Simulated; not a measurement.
**Os4C: a trial structure relaxed**

The task: take a trial cell of Os4C to zero force and stress.

Computed with an electronic-structure code (DFT PBE, scalar-relativistic, plane waves, PAW, unless a step's input says otherwise).

## 1. The structure to begin with

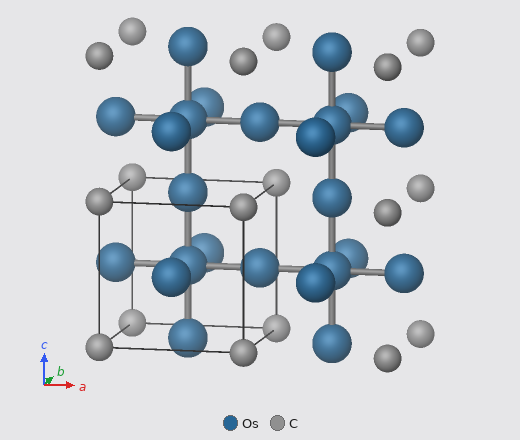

The starting structure, seen slightly off an axis (osmium blue, carbon grey). 2×1×2 cells are drawn. Atoms on the faces are drawn again on the opposite ones.

Structure file:

```
CELL_PARAMETERS angstrom
4.44499 0.00000 0.00000
0.00000 4.44499 0.00000
0.00000 0.00000 4.44499
ATOMIC_POSITIONS crystal
Os 0.00000 0.50000 0.50000
Os 0.50000 0.00000 0.50000
Os 0.50000 0.50000 0.00000
Os 0.50000 0.50000 0.50000
C 0.00000 0.00000 0.00000
```

The cell is invented: random cell by space group and Wyckoff sites (Pm-3m, No. 221). The dimensions are guesses.

## 2. Probe: one point on a coarse mesh

input.yaml reads:

```yaml
crystal:
  lattice:
    - [4.44499248, 0.0, 0.0]
    - [0.0, 4.44499248, 0.0]
    - [0.0, 0.0, 4.44499248]
  atoms:
    - { symbol: Os, position: [0.0, 0.5, 0.5] }
    - { symbol: Os, position: [0.5, 0.0, 0.5] }
    - { symbol: Os, position: [0.5, 0.5, 0.0] }
    - { symbol: Os, position: [0.5, 0.5, 0.5] }
    - { symbol: C, position: [0.0, 0.0, 0.0] }
basis:
  ecutwfc: 420
kpoints:
  mp_grid: { grid: [4, 4, 4] }
hamiltonian:
  xc: pbe
scf:
  occupations: { method: gaussian, width: 0.1 }
  lower_state_search: "off"
output:
  forces: true
  stress: true
  eigenvalues: true
```

Launch:

```sh
dft run input.yaml --threads 1 --pin off --max-ram 2560MiB --backend cpu --events-out ev --progress --plain --runs-dir out
```

Log, cut to the lines that bear on the results:

```text
[...]
SCF converged after 7 iterations
Free energy (F): -45769.849660 eV
[...]
E sigma→0 (E₀):  -45769.839509 eV
Entropy (-TS):   -0.020301 eV (-4.060 meV/atom)
Fermi energy:    15.986861 eV
[...]
--- Forces (eV/Å), atoms counted from 1 ---
  atom   1  Os     0.00000000    -0.00000000    -0.00000000
  atom   2  Os    -0.00000000    -0.00000000    -0.00000000
  atom   3  Os     0.00000000    -0.00000000     0.00000000
  atom   4  Os     0.00000000    -0.00000000    -0.00000000
  atom   5  C     -0.00000000     0.00000000     0.00000000
[...]
--- Stress (GPa, compression-positive) ---
       33.612048       0.000000       0.000000
        0.000000      33.612048       0.000000
        0.000000       0.000000      33.612048
  P = ⅓ Tr σ = 33.6120 GPa (336.120 kbar)
--- Band table (eV; the first three rows and the last of 10) ---
[...]
```

It took 1.2 s on 1 thread of Intel Xeon Platinum 8488C (Sapphire Rapids), shared host; peak memory 0.39 GiB.

The probe gives pressure 33.6 GPa, largest force 0.00 eV/Å, gap on this mesh none (metal). A guess like this is first relaxed loosely on the coarse mesh.

## 3. Coarse relaxation

input.yaml: that of step 2 with these lines changed.

```diff
@@ -24 +24,6 @@
   eigenvalues: true
+relax:
+  adjacent_minimum: "off"
+  f_tol: 0.04
+  max_steps: 70
+  cell: { stress_tol: 0.4 }
```

Launch:

```sh
dft run input.yaml --threads 1 --pin off --max-ram 2560MiB --backend cpu --events-out ev --progress --plain --runs-dir out
```

Log:

```text
Warning: RAYON_NUM_THREADS=1 ignored (pool sized by the plan → 1); use --threads N
Engine: dft, x86_64-unknown-linux-gnu
Pseudopotentials: kind: paw
Pseudopotential: Os, paw, valence charge 16, recommended cutoff 420 eV (normal), Os.paw
Pseudopotential: C, paw, valence charge 4, recommended cutoff 420 eV (normal), C.paw
Functional definition: PBE
  parameter kappa = 0.804
  parameter beta = 0.06672455060314922
  exchange = pbe_x(kappa = kappa, mu = beta*pi^2/3)
  correlation = pbe_c(beta = beta)
Crystal: 5 atoms, lattice volume = 87.824 Å³
Basis set: ecut = 420 eV, 1743 PW (Γ), exchange–correlation on 60×60×60 points (8 copies of the dense FFT grid, shifted against one another)
Bands: 41, of which v1, the nominal top of the filled ones, is band 34 counted from 1 (33 counted from 0)
Symmetry: 48 space group operations
Space group: Pm-3m (ITA 221), of the structure as read, at distance tolerance 4.4e-5 Å
k-points: 10 of 64
Non-local potential: Os, projectors of the file, l = 0: 3, l = 1: 2, l = 2: 2, l = 3: 1
Non-local potential: C, projectors of the file, l = 0: 2, l = 1: 2, l = 2: 1
PAW form: soft (Blöchl's): semilocal exchange-correlation on the pseudo side does not see the compensation charge
PAW one-centre angular grid: Os, 590 points (default); XC on 64 Gauss nodes
PAW one-centre angular grid: C, 110 points (default); XC on 64 Gauss nodes
Initial density: superposition of atomic densities (neutral atoms: chi_scale 0, normalization atom), corrected by the library's trained network
Initial wavefunctions: pseudopotential atomic-orbital guess
Functional: x = pbe(κ = 0.804, μ = 0.2195149727645171), c = pbe(β = 0.06672455060314922)
SCF iter   1: F=—  HF=-45769.885025 eV  |F-HF|=—  |Δ(HF+E_count)|=         —  Δρ=2.11e-2  dr2=1.63e-1  ethr=1.77e-3  ⟨swp⟩=5.2  Hψ=1403  notcnv=0
preconditioner: auto → Resta (q_TF=auto, 2.614 Å⁻¹)  ε∞=22.1  [insulator: Δε(μ)=0.156 eV  Ē_g=5.178 eV  σ=0.100 eV  W_gap=0.71  n_scr=26 (ndim 8)  ℏωp=23.8 eV  f_vac=0.000  D(μ)=2.90/eV (n_scr^D=18)  ε∞_Penn≈22.1]
SCF iter   2: F=—  HF=-45769.855632 eV  |F-HF|=—  |Δ(HF+E_count)|=   2.94e-2  Δρ=1.00e-2  dr2=3.35e-2  ethr=2.40e-4  ⟨swp⟩=1.1  Hψ=491  notcnv=0
SCF iter   3: F=—  HF=-45769.849731 eV  |F-HF|=—  |Δ(HF+E_count)|=   5.90e-3  Δρ=1.35e-3  dr2=1.29e-3  ethr=4.93e-5  ⟨swp⟩=2.0  Hψ=488  notcnv=0
SCF iter   4: F=—  HF=-45769.849631 eV  |F-HF|=—  |Δ(HF+E_count)|=   1.00e-4  Δρ=2.85e-4  dr2=1.18e-4  ethr=1.89e-6  ⟨swp⟩=1.9  Hψ=487  notcnv=0  defer=1
SCF iter   5: F=—  HF=-45769.849632 eV  |F-HF|=—  |Δ(HF+E_count)|=   9.34e-7  Δρ=9.92e-5  dr2=5.09e-6  ethr=1.74e-7  ⟨swp⟩=1.8  Hψ=423  notcnv=0  defer=1
SCF iter   6: F=—  HF=-45769.849659 eV  |F-HF|=—  |Δ(HF+E_count)|=   2.75e-5  Δρ=2.56e-5  dr2=5.21e-7  ethr=7.49e-9  ⟨swp⟩=2.0  Hψ=569  notcnv=0  defer=1
SCF iter   7: F=-45769.849660 eV  HF=-45769.849660 eV  |F-HF|=2.16e-9  |Δ(HF+E_count)|=   2.40e-7  Δρ=3.30e-6  dr2=8.90e-9  ethr=1.47e-10  ⟨swp⟩=7.1  Hψ=1424  notcnv=0
SCF 1 converged in 7 iterations: F = -45769.849660 eV  dr2 = 8.90e-9
relax step   1: F+E_penalty+E_count = -45769.84965964 eV  Δ(F+E_penalty+E_count) = +0.000e0 eV  max|allowed force component| = 5.705e-29 eV/Å  Δτ_max = 0.0000 Å  P = +33.612 GPa  Ω = 87.824 Å³  (7 SCF iters, dr2 threshold 1.00e-7 eV, accepted)
Crystal: 5 atoms, lattice volume = 101.305 Å³
Basis set: ecut = 420 eV, 1935 PW (Γ), exchange–correlation on 60×60×60 points (8 copies of the dense FFT grid, shifted against one another)
Initial density: handed on by an earlier stage of this run
Initial wavefunctions: those handed on with the density
iter 1 solved again at ethr=8.56e-4 eV; its pass at ethr=3.10e-3 eV (dr2=5.82e-1 eV) is discarded
SCF iter   1: F=—  HF=-45771.186978 eV  |F-HF|=—  |Δ(HF+E_count)|=         —  Δρ=1.38e-2  dr2=5.78e-1  ethr=8.56e-4  ⟨swp⟩=1.0  Hψ=1711  notcnv=0
preconditioner: auto → Resta (q_TF=auto, 2.553 Å⁻¹)  ε∞=26.8  [insulator: Δε(μ)=0.124 eV  Ē_g=4.361 eV  σ=0.100 eV  W_gap=0.61  n_scr=26 (ndim 8)  ℏωp=22.1 eV  f_vac=0.000  D(μ)=4.81/eV (n_scr^D=32)  ε∞_Penn≈26.8]
SCF iter   2: F=—  HF=-45771.137680 eV  |F-HF|=—  |Δ(HF+E_count)|=   4.93e-2  Δρ=7.11e-3  dr2=1.74e-1  ethr=8.50e-4  ⟨swp⟩=1.0  Hψ=410  notcnv=0
SCF iter   3: F=—  HF=-45771.112968 eV  |F-HF|=—  |Δ(HF+E_count)|=   2.47e-2  Δρ=1.35e-3  dr2=4.62e-3  ethr=2.57e-4  ⟨swp⟩=2.0  Hψ=458  notcnv=0
SCF iter   4: F=—  HF=-45771.112556 eV  |F-HF|=—  |Δ(HF+E_count)|=   4.11e-4  Δρ=4.14e-4  dr2=2.00e-4  ethr=6.80e-6  ⟨swp⟩=2.3  Hψ=623  notcnv=0
SCF iter   5: F=—  HF=-45771.112770 eV  |F-HF|=—  |Δ(HF+E_count)|=   2.14e-4  Δρ=1.37e-4  dr2=2.51e-5  ethr=2.94e-7  ⟨swp⟩=2.0  Hψ=531  notcnv=0
SCF iter   6: F=—  HF=-45771.112778 eV  |F-HF|=—  |Δ(HF+E_count)|=   7.83e-6  Δρ=2.96e-5  dr2=8.00e-7  ethr=3.69e-8  ⟨swp⟩=2.0  Hψ=572  notcnv=0
SCF iter   7: F=-45771.112778 eV  HF=-45771.112778 eV  |F-HF|=1.68e-8  |Δ(HF+E_count)|=   6.56e-7  Δρ=7.38e-6  dr2=5.80e-8  ethr=7.35e-10  ⟨swp⟩=6.4  Hψ=1463  notcnv=0
SCF 2 converged in 7 iterations: F = -45771.112778 eV  dr2 = 5.80e-8
relax step   2: F+E_penalty+E_count = -45771.11277824 eV  Δ(F+E_penalty+E_count) = -1.263e0 eV  max|allowed force component| = 5.275e-29 eV/Å  Δτ_max = 0.0000 Å  P = +0.662 GPa  Ω = 101.305 Å³  energy of the carried Pulay correction = -7.819e-3 eV  (7 SCF iters, dr2 threshold 5.00e-7 eV, accepted)
Crystal: 5 atoms, lattice volume = 101.618 Å³
iter 1 solved again at ethr=2.92e-7 eV; its pass at ethr=3.10e-3 eV (dr2=1.99e-4 eV) is discarded
SCF iter   1: F=—  HF=-45771.113218 eV  |F-HF|=—  |Δ(HF+E_count)|=         —  Δρ=2.46e-4  dr2=1.80e-4  ethr=2.92e-7  ⟨swp⟩=2.0  Hψ=1613  notcnv=0
preconditioner: auto → Kerker (q_TF=auto, 2.552 Å⁻¹)  [metal: Δε(μ)=0.082 eV  Ē_g=4.381 eV  σ=0.100 eV  W_gap=0.44  n_scr=26 (ndim 8)  ℏωp=22.1 eV  f_vac=0.000  D(μ)=4.83/eV (n_scr^D=32)]
SCF iter   2: F=—  HF=-45771.113410 eV  |F-HF|=—  |Δ(HF+E_count)|=   1.92e-4  Δρ=1.30e-4  dr2=5.78e-5  ethr=2.65e-7  ⟨swp⟩=1.0  Hψ=410  notcnv=0
SCF iter   3: F=—  HF=-45771.113402 eV  |F-HF|=—  |Δ(HF+E_count)|=   8.28e-6  Δρ=2.41e-5  dr2=1.71e-6  ethr=8.50e-8  ⟨swp⟩=1.8  Hψ=438  notcnv=0
iter 4 did not close the SCF: its close was put off for the readings that it lacked (scf_convergence_deferred on its scf_iter line)
SCF iter   4: F=-45771.113401 eV  HF=-45771.113401 eV  |F-HF|=7.23e-9  |Δ(HF+E_count)|=   3.64e-7  Δρ=7.77e-6  dr2=8.85e-8  ethr=2.52e-9  ⟨swp⟩=2.2  Hψ=522  notcnv=0
iter 5 did not close the SCF: its close was put off for the readings that it lacked (scf_convergence_deferred on its scf_iter line)
SCF iter   5: F=-45771.113401 eV  HF=-45771.113401 eV  |F-HF|=2.10e-9  |Δ(HF+E_count)|=   3.33e-9  Δρ=1.94e-6  dr2=3.61e-9  ethr=1.30e-10  ⟨swp⟩=2.0  Hψ=581  notcnv=0
SCF iter   6: F=-45771.113401 eV  HF=-45771.113401 eV  |F-HF|=1.89e-10  |Δ(HF+E_count)|=   2.36e-9  Δρ=5.02e-7  dr2=2.47e-10  ethr=5.31e-12  ⟨swp⟩=1.0  Hψ=999  notcnv=0
SCF 3 converged in 6 iterations: F = -45771.113401 eV  dr2 = 2.47e-10
relax step   3: F+E_penalty+E_count = -45771.11340149 eV  Δ(F+E_penalty+E_count) = -6.232e-4 eV  max|allowed force component| = 1.263e-29 eV/Å  Δτ_max = 0.0000 Å  P = +0.149 GPa  Ω = 101.618 Å³  energy of the carried Pulay correction = -7.987e-3 eV  (6 SCF iters, dr2 threshold 5.00e-7 eV, accepted)
Basis set: ecut = 420 eV, 1935 PW (Γ), exchange–correlation on 64×64×64 points (8 copies of the dense FFT grid, shifted against one another)
Initial wavefunctions: pseudopotential atomic-orbital guess (no wavefunctions were taken with the density)
iter 1 solved again at ethr=5.06e-7 eV; its pass at ethr=3.10e-3 eV (dr2=3.44e-4 eV) is discarded
SCF iter   1: F=—  HF=-45771.120506 eV  |F-HF|=—  |Δ(HF+E_count)|=         —  Δρ=9.22e-4  dr2=1.23e-4  ethr=5.06e-7  ⟨swp⟩=3.0  Hψ=2399  notcnv=0
preconditioner: auto → Kerker (q_TF=auto, 2.552 Å⁻¹)  [metal: Δε(μ)=0.082 eV  Ē_g=4.381 eV  σ=0.100 eV  W_gap=0.44  n_scr=26 (ndim 8)  ℏωp=22.1 eV  f_vac=0.000  D(μ)=4.85/eV (n_scr^D=32)]
SCF iter   2: F=—  HF=-45771.123562 eV  |F-HF|=—  |Δ(HF+E_count)|=   3.06e-3  Δρ=4.66e-4  dr2=2.49e-5  ethr=1.80e-7  ⟨swp⟩=2.0  Hψ=514  notcnv=0
SCF iter   3: F=—  HF=-45771.124584 eV  |F-HF|=—  |Δ(HF+E_count)|=   1.02e-3  Δρ=3.59e-5  dr2=2.08e-7  ethr=3.66e-8  ⟨swp⟩=2.0  Hψ=566  notcnv=0
SCF iter   4: F=—  HF=-45771.124582 eV  |F-HF|=—  |Δ(HF+E_count)|=   2.21e-6  Δρ=4.38e-6  dr2=1.33e-8  ethr=3.06e-10  ⟨swp⟩=2.0  Hψ=580  notcnv=0
iter 5 did not close the SCF: its close was put off for the readings that it lacked (scf_convergence_deferred on its scf_iter line)
SCF iter   5: F=-45771.124582 eV  HF=-45771.124582 eV  |F-HF|=2.55e-10  |Δ(HF+E_count)|=   2.06e-8  Δρ=1.13e-6  dr2=1.95e-9  ethr=1.96e-11  ⟨swp⟩=2.0  Hψ=587  notcnv=0
SCF iter   6: F=-45771.124582 eV  HF=-45771.124582 eV  |F-HF|=2.18e-11  |Δ(HF+E_count)|=  2.91e-10  Δρ=3.85e-7  dr2=2.08e-10  ethr=2.86e-12  ⟨swp⟩=2.0  Hψ=1314  notcnv=0
SCF 4 converged in 6 iterations: F = -45771.124582 eV  dr2 = 2.08e-10
relax step   4: F+E_penalty+E_count = -45771.12458168 eV  Δ(F+E_penalty+E_count) = -1.118e-2 eV  max|allowed force component| = 2.083e-29 eV/Å  Δτ_max = 0.0000 Å  P = +0.281 GPa  Ω = 101.618 Å³  stress off target by 2.81e-1 GPa  SCF on the basis re-selected at this cell (its energy is not comparable with the rows above)  (6 SCF iters)
basis re-selected at this cell: Δ(F+E_penalty+E_count) = -1.118e-2 eV, ΔP = +0.132 GPa vs the last step (what re-selecting the basis moved, of the pressure what is left beyond the Pulay correction that the steps carried, after the strain that the cell walked since its last selection, with what the two solves' SCF thresholds leave and, on support functions, any second-order correction that the steps lacked; it is no measure of the basis error at this ecutwfc). The dense FFT grid was sized anew with the basis: this SCF ran on 32×32×32 points, the steps before it on 30×30×30, so part of this shift can come from that change (see relax.cell in the input reference). This SCF's stress stands 2.81e-1 GPa from its target on what of the cell is left free (relax.cell.stress_tol is 4.00e-1 GPa) and its largest allowed force component is 2.08e-29 eV/Å (relax.f_tol is 4.00e-2 eV/Å): within both
SCF converged after 6 iterations
Free energy (F): -45771.124582 eV
Harris-Foulkes:  -45771.124582 eV  (|F-HF|=2.18e-11)
Internal energy: -45771.100373 eV  (E = F + TS)
E sigma→0 (E₀):  -45771.112477 eV
Entropy (-TS):   -0.024208 eV (-4.842 meV/atom)
Fermi energy:    13.042511 eV
--- Per-component energies (eV) ---
  E_band       = -1017.484228
  E_kinetic    = 2316.741306
  E_local      = -7066.073111  (includes V_loc(G=0)·N_el)
  E_nonlocal   = 25.113874
  E_hartree    = 2863.110449
  E_xc         = -1099.900193
  E_vxc        = -1175.127278  (∫ρ·V_xc dr)
  E_paw        = -36146.040191  (= ΣΔE_a)
  E_vpaw       = -844.360578  (= ΣTr[D̂ρ^β])
  E_aug_tail   = -0.000268  (compensation charges beyond the density's cutoff)
  E_ewald      = -6664.052239
  E_smearing   = -0.024208  (= −TS)
  E_closure    = 0.000000  (closes the sum)
  Σ components = -45771.124582   (vs F -45771.124582, Δ=0.00e0)
--- Forces (eV/Å), atoms counted from 1 ---
  atom   1  Os     0.00000000     0.00000000     0.00000000
  atom   2  Os     0.00000000     0.00000000     0.00000000
  atom   3  Os     0.00000000     0.00000000    -0.00000000
  atom   4  Os    -0.00000000    -0.00000000    -0.00000000
  atom   5  C     -0.00000000    -0.00000000     0.00000000
  max |Σ_I F_I| component: 2.73e-29 eV/Å
--- Stress (GPa, compression-positive) ---
        0.281138      -0.000000       0.000000
       -0.000000       0.281138      -0.000000
        0.000000      -0.000000       0.281138
  P = ⅓ Tr σ = 0.2811 GPa (2.811 kbar)
--- Band table (eV; the first three rows and the last of 10) ---
  k-point 0: bands = ["-73.8922", "-72.8570", "-72.8570", "-72.8296", "-34.2251", "-34.2251", "-34.2251", "-32.1194", "-32.1194", "-32.1194", "-32.0882", "-32.0882", "-32.0882", "-31.9142", "-31.9142", "-31.9142", "3.5876", "5.4531", "6.0139", "6.0139", "6.6966", "6.6966", "6.6966", "10.5868", "10.5868", "10.6865", "12.1418", "12.1418", "12.1418", "12.4521", "12.4521", "12.4521", "13.3246", "13.3246", "13.3246", "13.7740", "15.3077", "15.3077", "15.6638", "15.6638", "15.6638"]
  k-point 1: bands = ["-73.8872", "-72.8579", "-72.8570", "-72.8343", "-34.2224", "-34.2224", "-33.9551", "-32.3015", "-32.1137", "-32.1137", "-32.0903", "-32.0903", "-32.0884", "-32.0564", "-31.9220", "-31.9220", "3.8477", "5.4637", "6.0348", "6.7293", "7.0423", "7.1043", "7.1043", "9.9024", "10.9431", "10.9511", "11.4149", "11.4149", "12.2525", "12.2525", "12.3369", "12.3427", "13.3252", "13.3636", "13.4922", "13.4922", "14.6630", "14.9767", "14.9767", "15.0884", "15.1532"]
  k-point 2: bands = ["-73.8822", "-72.8592", "-72.8570", "-72.8386", "-34.2196", "-34.2196", "-33.4927", "-32.7993", "-32.1054", "-32.1054", "-32.0948", "-32.0948", "-32.0886", "-32.0748", "-31.9301", "-31.9301", "4.1522", "5.3078", "6.0555", "6.7627", "7.6746", "7.6746", "9.0087", "10.2818", "10.4844", "10.7447", "10.7447", "11.5888", "11.5989", "11.6019", "11.6019", "12.2233", "12.6218", "12.6580", "13.3258", "13.9510", "13.9510", "14.9176", "14.9180", "14.9180", "15.0465"]
  k-point 9: bands = ["-73.8617", "-72.8592", "-72.8592", "-72.8592", "-33.4717", "-33.4717", "-33.4717", "-32.8479", "-32.7748", "-32.7748", "-32.1314", "-32.1314", "-32.1314", "-32.0587", "-32.0587", "-32.0587", "4.2770", "8.7414", "8.7414", "8.7414", "9.2780", "9.2780", "9.2780", "10.2846", "10.2846", "10.3718", "11.0217", "11.0217", "11.0217", "11.5048", "11.5048", "11.5048", "11.5116", "12.2627", "12.2627", "12.2627", "12.9454", "12.9454", "13.4047", "13.4047", "13.4047"]
--- Relaxed structure (3 steps of the walk, 3 accepted, 1 SCFs on fresh bases) ---
  F+E_penalty+E_count = -45771.12458168 eV   max|allowed force component| = 2.083e-29 eV/Å   (the final SCF, on the basis selected at the relaxed cell)
  cell:  # Å, volume = 101.6177 Å³
    - [4.666484170833397, 1.0256580042374732e-33, -2.5679065925163142e-33]
    - [1.0256580042374732e-33, 4.666484170833398, 0.0]
    - [-2.5679065925163142e-33, 0.0, 4.666484170833397]
  atoms:
    - { symbol: Os, position: [-5.632650536460117e-34, 0.5, 0.5] }
    - { symbol: Os, position: [0.5, 1.3142851251735874e-34, 0.5] }
    - { symbol: Os, position: [0.5, 0.5, 3.321819547142483e-35] }
    - { symbol: Os, position: [0.5, 0.5, 0.5] }
    - { symbol: C, position: [-8.665616209947484e-35, 4.477235041810722e-35, -2.4552579261475294e-35] }
```

Run time: 5.9 s. Hardware: 1 thread of Intel Xeon Platinum 8488C (Sapphire Rapids), shared host; peak memory 0.4 GiB.

Relaxation path:

```
step  E - E(step 1) (eV/cell)  largest force component (eV/Å)  pressure (GPa)  volume (Å³)
   1                   0.0000                          0.0000           33.61        87.82
   2                  -1.2631                          0.0000            0.66       101.30
   3                  -1.2637                          0.0000            0.15       101.62
   4                  -1.2749                          0.0000            0.28       101.62
```

Step 1 is the start. Step 4 repeats the geometry before it on a plane-wave basis chosen anew for that cell, so its energy need not be comparable with the rows above.

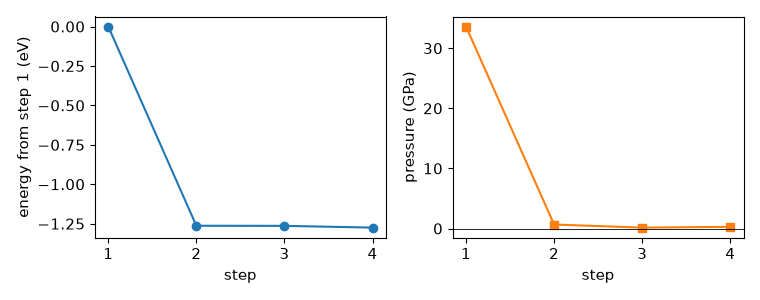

Energy and pressure along the relaxation.

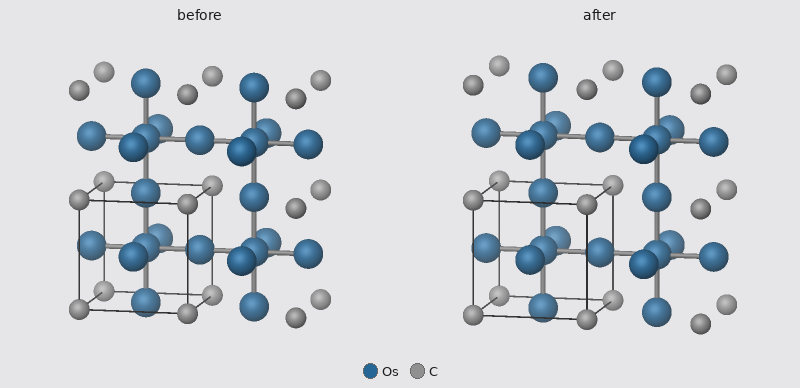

The structure before (left) and after (right) the relaxation, drawn at the same scale.

|  | before | after | change |
| --- | --- | --- | --- |
| a (Å) | 4.445 | 4.666 | +5.0 % |
| b (Å) | 4.445 | 4.666 | +5.0 % |
| c (Å) | 4.445 | 4.666 | +5.0 % |
| volume (Å³/atom) | 17.56 | 20.32 | +15.7 % |
| shortest distance (Å) | 2.222 | 2.333 | +5.0 % |
| space group (0.01 Å) | Pm-3m | Pm-3m | same |

The run keeps the 48 symmetry operations of the start, so it could not have lowered the symmetry.

(Part 1 of 2 ends here.)
